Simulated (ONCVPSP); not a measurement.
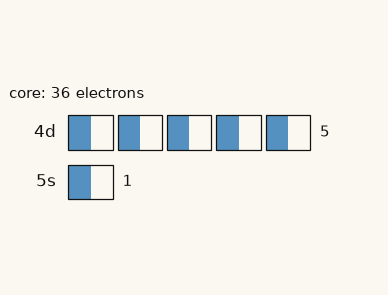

*The valence shells of the reference configuration: a box for each of the 2l + 1 orbitals, shaded by the share of the shell that is filled, with the electron count at the right.*

**Pseudopotential generation for Tc**

- system: technetium (Tc, Z = 43), core [Kr], reference valence 4d5 5s1 (an ion of charge +1), valence charge 7.
- method: ONCV potential, LDA (Perdew-Wang 92), scalar-relativistic, made with ONCVPSP 4.0.1

**Input file**
```
# ATOM AND REFERENCE CONFIGURATION
# atsym  z   nc   nv     iexc    psfile
  Tc 43.00    8    2  -001012      upf
#
#   n    l    f
    1    0    2.00
    2    0    2.00
    2    1    6.00
    3    0    2.00
    3    1    6.00
    3    2   10.00
    4    0    2.00
    4    1    6.00
    4    2    5.00
    5    0    1.00
#
# PSEUDOPOTENTIAL AND OPTIMIZATION
# lmax
    2
#
#   l,   rc,      ep,       ncon, nbas, qcut
    0    2.70    0.00    4    7    2.90
    1    2.50    0.19    4    9    2.80
    2    1.95    0.00    4    9    8.10
#
# LOCAL POTENTIAL
# lloc, lpopt,  rc(5),   dvloc0
    4    5    1.35    0.00
#
# VANDERBILT-KLEINMAN-BYLANDER PROJECTORs
# l, nproj, debl
    0    3    1.80
    1    2    2.10
    2    2    2.80
#
# MODEL CORE CHARGE
# icmod, fcfact, rcfact
    1    0.50    0.00
#
# LOG DERIVATIVE ANALYSIS
# epsh1, epsh2, depsh
   -2.00    5.00    0.02
#
# OUTPUT GRID
# rlmax, drl
    6.00    0.01
#
# TEST CONFIGURATIONS
# ncnf
    4
# nvcnf
#   n    l    f
    2
    4    2    5.00
    5    0    2.00
#
    2
    4    2    5.00
    5    0    0.00
#
    2
    4    2    4.00
    5    0    0.00
#
    3
    4    2    5.00
    5    0    0.00
    5    1    2.00
#
```

Command:
```bash
oncvpsp.x < Tc.dat > Tc.out
```

**Log (extracts)**
```
ONCVPSP  (Optimized Norm-Conservinng Vanderbilt PSeudopotential)
scalar-relativistic version 4.0.1

#   n    l    f        energy (Ha)
    1    0    2.00    -7.6615339E+02
    2    0    2.00    -1.0957418E+02
    2    1    6.00    -9.8168785E+01
    3    0    2.00    -1.9296036E+01
    3    1    6.00    -1.5552250E+01
    3    2   10.00    -9.4733454E+00
    4    0    2.00    -2.9777364E+00
    4    1    6.00    -1.9493896E+00
    4    2    5.00    -5.2575309E-01
    5    0    1.00    -4.3066209E-01

Reference configufation results
  iterations    21
  all-electron total energy (Ha)   -4.28094904D+03

Begin loop to  construct optimized pseudo wave functions
and semi-local pseudopoentials for all angular momenta

   Wellstate for l =  0  n =  7
     eigenvalue =   1.3693
     asymptotic potential =   1.8693
     half-point radius =  4.8019

   Wellstate for l =  0  n =  8
     eigenvalue =   3.1693
     asymptotic potential =   3.6693
     half-point radius =  4.4852

Calculating optimized projector #   1

 for l=   0

    Fraction of norm inside rc  0.421516
    Optimizing pswf for qcut=   2.91 a_B^-1,  ecut=   4.22 Ha
    Residual kinetic energy error=  1.73D-04 Ha
 ERROR pspot:  first pseudo wave function has node,          program will stop
 ERROR pspot: try changing psp parameters for this l
```

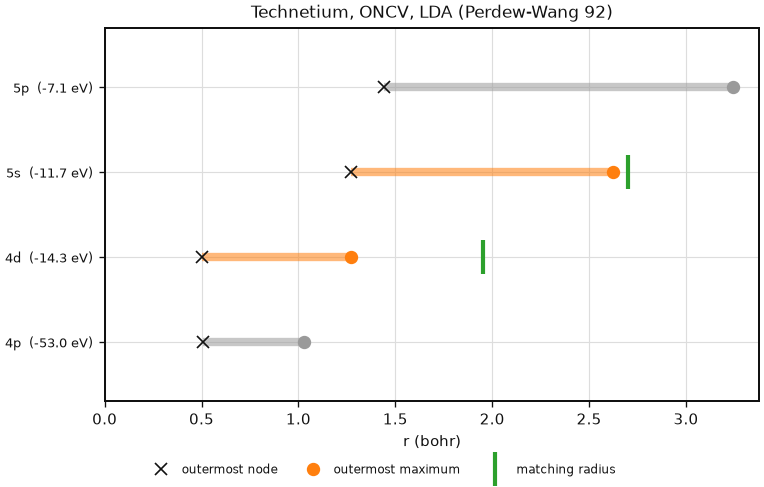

*Outer shells of the all-electron reference atom: each bar runs from the outermost node (or the nucleus) to the outermost maximum of u(r); the tick is the radius chosen for the pseudo-wave. Shells without a tick have no pseudo-wave of their own. Levels, nodes and maxima are from ld1.x, scalar-relativistic.*

- Radii against the shells: 4d: 1.95 bohr, outside the maximum; 5s: 2.70 bohr, outside the maximum.

**What the run reported**

| quantity | value |
| --- | --- |
| outcome | ended with an error |
| hardware | 1 CPU thread, shared host |

**What went wrong**

The generator stopped with the message “ERROR pspot: first pseudo wave function has node, program will stop”. In words: the optimised pseudo-wave of the first projector has a node, so the radial equation cannot be inverted for a potential. It was at work on the s channel when it stopped.

Time and hardware: the ONCVPSP run behind this lasted 0.29 s of wall time on one thread (processor not recorded).
